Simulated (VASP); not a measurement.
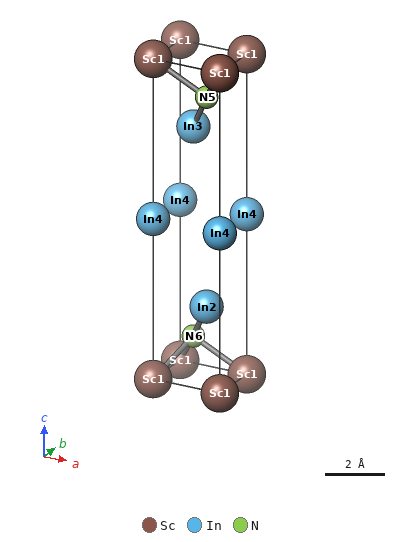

**Figure 1.** The input geometry (ball-and-stick view of the cell of the calculation, seen slightly off an axis; atoms are numbered from 1 in the order of the input). An atom can appear more than once, as a periodic image.

**ScIn₃N₂: band-structure run (part 1 of 2)**

ScIn₃N₂ (P-3m1, 6 atoms in the cell), computed with Kohn-Sham DFT of a periodic cell, PBE, VASP PAW PBE potentials, recommended, no spin polarisation (VASP 6.6.1).

The structure was built on a prototype by a generator; it need not be a known phase.

### INCAR
```
SYSTEM = ScIn3N2
  ALGO = Normal
  EDIFF = 1E-6
  ENCUT = 520
  GGA = PE
  ISIF = 2
  ISMEAR = 0
  LASPH = .TRUE.
  LCHARG = .FALSE.
  LMAXMIX = 4
  LREAL = .FALSE.
  LWAVE = .FALSE.
  NELM = 60
  PREC = Accurate
  SIGMA = 0.1
```

### KPOINTS
```
k-points
0
G
  10 10 4
  0 0 0
```

### KPOINTS_OPT
```
path GMKGALHA,LM,KH
15
line-mode
reciprocal
 0.0000000000  0.0000000000  0.0000000000  G
 0.5000000000  0.0000000000  0.0000000000  M

 0.5000000000  0.0000000000  0.0000000000  M
 0.3333333333  0.3333333333  0.0000000000  K

 0.3333333333  0.3333333333  0.0000000000  K
 0.0000000000  0.0000000000  0.0000000000  G

 0.0000000000  0.0000000000  0.0000000000  G
 0.0000000000  0.0000000000  0.5000000000  A

 0.0000000000  0.0000000000  0.5000000000  A
 0.5000000000  0.0000000000  0.5000000000  L

 0.5000000000  0.0000000000  0.5000000000  L
 0.3333333333  0.3333333333  0.5000000000  H

 0.3333333333  0.3333333333  0.5000000000  H
 0.0000000000  0.0000000000  0.5000000000  A

 0.5000000000  0.0000000000  0.5000000000  L
 0.5000000000  0.0000000000  0.0000000000  M

 0.3333333333  0.3333333333  0.0000000000  K
 0.3333333333  0.3333333333  0.5000000000  H
```

### POSCAR
```
ScIn3N2
1.0
    3.3123780000      0.0000000000      0.0000000000
   -1.6561890000      2.8686030000      0.0000000000
    0.0000000000      0.0000000000     11.2427100000
Sc In N
1 3 2
Direct
    0.0000000000      0.0000000000      0.0000000000
    0.6666670000      0.3333330000      0.2360740000
    0.3333330000      0.6666670000      0.7639260000
    0.0000000000      0.0000000000      0.5000000000
    0.6666670000      0.3333330000      0.8905620000
    0.3333330000      0.6666670000      0.1094380000
```

Hardware: 1 thread of Intel Xeon @ 2.90GHz (Ice Lake), 360 GiB of memory available, shared host.

Launched with:
```bash
cat potpaw_PBE.64/Sc_sv/POTCAR potpaw_PBE.64/In_d/POTCAR potpaw_PBE.64/N/POTCAR > POTCAR
mpirun -np 1 vasp_std > vasp.out
```

### OSZICAR
```
N       E                     dE             d eps       ncg     rms          rms(c)
DAV:   1     0.711543328990E+03    0.71154E+03   -0.28043E+04  3600   0.223E+03
DAV:   2     0.779790018914E+02   -0.63356E+03   -0.62521E+03  3600   0.594E+02
DAV:   3    -0.326497285344E+02   -0.11063E+03   -0.10702E+03  4772   0.242E+02
DAV:   4    -0.412995943308E+02   -0.86499E+01   -0.85622E+01  5228   0.666E+01
DAV:   5    -0.415800813184E+02   -0.28049E+00   -0.27933E+00  5332   0.126E+01    0.185E+01
DAV:   6    -0.334434019930E+02    0.81367E+01   -0.60524E+01  6480   0.507E+01    0.150E+01
DAV:   7    -0.331863864186E+02    0.25702E+00   -0.62591E+00  5240   0.156E+01    0.536E+00
DAV:   8    -0.331190948773E+02    0.67292E-01   -0.10772E+00  5324   0.612E+00    0.271E+00
DAV:   9    -0.330833773381E+02    0.35718E-01   -0.22261E-01  5484   0.470E+00    0.122E+00
DAV:  10    -0.330747231505E+02    0.86542E-02   -0.56132E-02  5612   0.207E+00    0.419E-01
DAV:  11    -0.330749880685E+02   -0.26492E-03   -0.10237E-02  5004   0.873E-01    0.170E-01
DAV:  12    -0.330750842697E+02   -0.96201E-04   -0.76605E-04  5724   0.224E-01    0.153E-01
DAV:  13    -0.330751208955E+02   -0.36626E-04   -0.26075E-04  5184   0.186E-01    0.651E-02
DAV:  14    -0.330751082303E+02    0.12665E-04   -0.65266E-05  5240   0.104E-01    0.159E-02
DAV:  15    -0.330751072409E+02    0.98939E-06   -0.84840E-06  4548   0.243E-02
   1 F= -.33075107E+02 E0= -.33070958E+02  d E =-.829845E-02
       N       E                     dE             ncg
DAV:   1     0.170254702903E+05   -0.52144E+05     3600
DAV:   2    -0.140902371903E+05   -0.31116E+05     3600
DAV:   3    -0.187363972757E+05   -0.46462E+04     4572
DAV:   4    -0.191011994055E+05   -0.36480E+03     5092
DAV:   5    -0.191144974078E+05   -0.13298E+02     5580
DAV:   6    -0.191148762600E+05   -0.37885E+00     5780
DAV:   7    -0.191148913610E+05   -0.15101E-01     5748
DAV:   8    -0.191148920726E+05   -0.71165E-03     5544
DAV:   9    -0.191148921204E+05   -0.47820E-04     4844
DAV:  10    -0.191148921238E+05   -0.33846E-05     3316
DAV:  11    -0.191148921246E+05   -0.79441E-06     2736
       N       E                     dE             ncg
DAV:   1     0.172084771320E+05   -0.50362E+05     3600
DAV:   2    -0.140903534842E+05   -0.31299E+05     3600
DAV:   3    -0.187058824933E+05   -0.46155E+04     4548
DAV:   4    -0.190877358243E+05   -0.38185E+03     5040
DAV:   5    -0.191021103569E+05   -0.14375E+02     5432
DAV:   6    -0.191027150901E+05   -0.60473E+00     5732
DAV:   7    -0.191027421102E+05   -0.27020E-01     5608
DAV:   8    -0.191027436365E+05   -0.15263E-02     5664
DAV:   9    -0.191027437211E+05   -0.84697E-04     4832
DAV:  10    -0.191027437264E+05   -0.53000E-05     3344
DAV:  11    -0.191027437273E+05   -0.89637E-06     2676
       N       E                     dE             ncg
DAV:   1     0.410001631191E+05   -0.58453E+05     2520
DAV:   2     0.193970692636E+05   -0.21603E+05     2520
DAV:   3     0.162264163551E+05   -0.31707E+04     3196
DAV:   4     0.159920863057E+05   -0.23433E+03     3532
DAV:   5     0.159838203090E+05   -0.82660E+01     3788
DAV:   6     0.159834460496E+05   -0.37426E+00     4032
DAV:   7     0.159834340200E+05   -0.12030E-01     3880
DAV:   8     0.159834332598E+05   -0.76018E-03     3980
DAV:   9     0.159834332243E+05   -0.35486E-04     3336
DAV:  10     0.159834332222E+05   -0.21075E-05     2256
DAV:  11     0.159834332216E+05   -0.57058E-06     1792
```

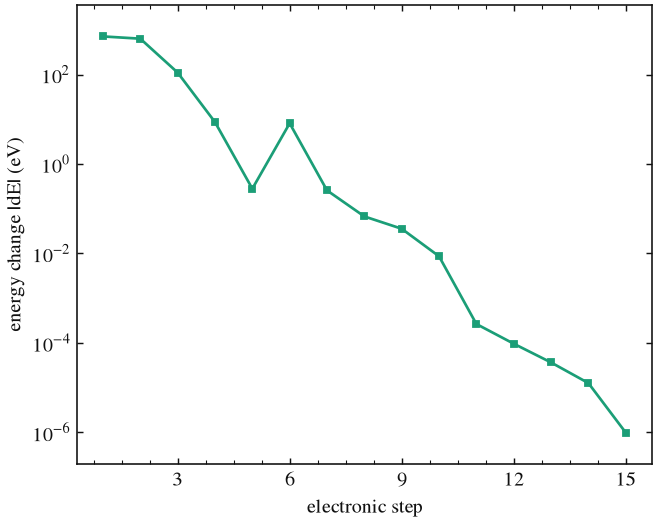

**Figure 2.** Convergence of the self-consistent field: energy change |dE| against the electronic step. It takes 15 electronic steps. The density is held fixed in the first few steps, and dE rises again when its update begins.

### Parts of OUTCAR
```
SYSTEM = ScIn3N2
   EDIFF = 1E-6
   ENCUT = 520
   GGA = PE
   ISIF = 2
   ISMEAR = 0
   LASPH = .TRUE.
   LREAL = .FALSE.
   NELM = 60
   PREC = Accurate

 ion  position               nearest neighbor table
   1  0.000  0.000  0.000-   5 2.27   6 2.27   6 2.27   5 2.27   5 2.27   6 2.27   2 3.27   3 3.27
                             3 3.27   2 3.27   3 3.27   2 3.27
   2  0.667  0.333  0.236-   6 2.38   6 2.38   6 2.38   1 3.27   1 3.27   1 3.27   4 3.53   4 3.53
                             4 3.53
   3  0.333  0.667  0.764-   5 2.38   5 2.38   5 2.38   1 3.27   1 3.27   1 3.27   4 3.53   4 3.53
                             4 3.53
   4  0.000  0.000  0.500-   2 3.53   3 3.53   3 3.53   2 3.53   2 3.53   3 3.53
   5  0.667  0.333  0.891-   1 2.27   1 2.27   1 2.27   3 2.38   3 2.38   3 2.38
   6  0.333  0.667  0.109-   1 2.27   1 2.27   1 2.27   2 2.38   2 2.38   2 2.38

  LATTYP: Found a hexagonal cell.
 ALAT       =     3.3123780000
 C/A-ratio  =     3.3941506676

  Lattice vectors:

 A1 = (   3.3123780000,   0.0000000000,   0.0000000000)
 A2 = (  -1.6561890000,   2.8686030000,   0.0000000000)
 A3 = (   0.0000000000,   0.0000000000,  11.2427100000)

Analysis of symmetry for initial positions (statically):
=====================================================================
 Subroutine PRICEL returns:
 Original cell was already a primitive cell.

 Routine SETGRP: Setting up the symmetry group for a
 hexagonal supercell.

 Subroutine GETGRP returns: Found 12 space group operations
 (whereof 12 operations were pure point group operations)
 out of a pool of 24 trial point group operations.

The static configuration has the point symmetry D_3d.

Analysis of symmetry for dynamics (positions and initial velocities):
=====================================================================
 Subroutine PRICEL returns:
 Original cell was already a primitive cell.

 Routine SETGRP: Setting up the symmetry group for a
 hexagonal supercell.

 Subroutine GETGRP returns: Found 12 space group operations
 (whereof 12 operations were pure point group operations)
 out of a pool of 24 trial point group operations.

The dynamic configuration has the point symmetry D_3d.

 Subroutine INISYM returns: Found 12 space group operations
 (whereof 12 operations are pure point group operations),
 and found     1 'primitive' translations

----------------------------------------------------------------------------------------

                                     Primitive cell

  volume of cell :     106.8271

  direct lattice vectors                    reciprocal lattice vectors
     3.312378000  0.000000000  0.000000000     0.301897911  0.174300870  0.000000000
    -1.656189000  2.868603000  0.000000000     0.000000000  0.348601741  0.000000000
     0.000000000  0.000000000 11.242710000     0.000000000  0.000000000  0.088946526

  length of vectors
     3.312378000  3.312377571 11.242710000     0.348601696  0.348601741  0.088946526

  position of ions in fractional coordinates (direct lattice)
     0.000000000  0.000000000  0.000000000
     0.666667000  0.333333000  0.236074000
     0.333333000  0.666667000  0.763926000
     0.000000000  0.000000000  0.500000000
     0.666667000  0.333333000  0.890562000
     0.333333000  0.666667000  0.109438000

  ion indices of the primitive-cell ions
   primitive index   ion index
                 1           1
                 2           2
                 3           3
                 4           4
                 5           5
                 6           6

----------------------------------------------------------------------------------------

 KPOINTS: k-points

Automatic generation of k-mesh.
 Grid dimensions read from file:
 generate k-points for:   10   10    4

 Generating k-lattice:

  Cartesian coordinates                     Fractional coordinates (reciprocal lattice)
     0.030189791  0.017430087  0.000000000     0.100000000 -0.000000000  0.000000000
     0.000000000  0.034860174  0.000000000     0.000000000  0.100000000  0.000000000
     0.000000000  0.000000000  0.022236632     0.000000000  0.000000000  0.250000000

  Length of vectors
     0.034860170  0.034860174  0.022236632

  Shift w.r.t. Gamma in fractional coordinates (k-lattice)
     0.000000000  0.000000000  0.000000000

 Subroutine IBZKPT returns following result:
 ===========================================

 Found     50 irreducible k-points:

 Following reciprocal coordinates:
            Coordinates               Weight
  0.000000  0.000000  0.000000      1.000000
  0.100000  0.000000  0.000000      6.000000
  0.200000  0.000000  0.000000      6.000000
  0.300000  0.000000  0.000000      6.000000
  0.400000  0.000000  0.000000      6.000000
  0.500000  0.000000  0.000000      3.000000
  0.100000  0.100000  0.000000      6.000000
  0.200000  0.100000  0.000000     12.000000
  0.300000  0.100000  0.000000     12.000000
  0.400000  0.100000  0.000000     12.000000
  0.200000  0.200000  0.000000      6.000000
  0.300000  0.200000  0.000000     12.000000
  0.400000  0.200000  0.000000      6.000000
  0.300000  0.300000  0.000000      6.000000
  0.000000  0.000000  0.250000      2.000000
  0.100000  0.000000  0.250000      6.000000
  0.000000  0.100000  0.250000      6.000000
  0.200000  0.000000  0.250000      6.000000
  0.000000  0.200000  0.250000      6.000000
  0.300000  0.000000  0.250000      6.000000
  0.000000  0.300000  0.250000      6.000000
  0.400000  0.000000  0.250000      6.000000
  0.000000  0.400000  0.250000      6.000000
  0.500000  0.000000  0.250000      6.000000
 [... further k-points ...]
```

Run time: the PBE band structure behind this (6 atoms in its input) took 16 min (wall time) on one MPI rank of Intel Xeon Platinum 8375C (Ice Lake). The machine was shared with other jobs, which can slow a run.
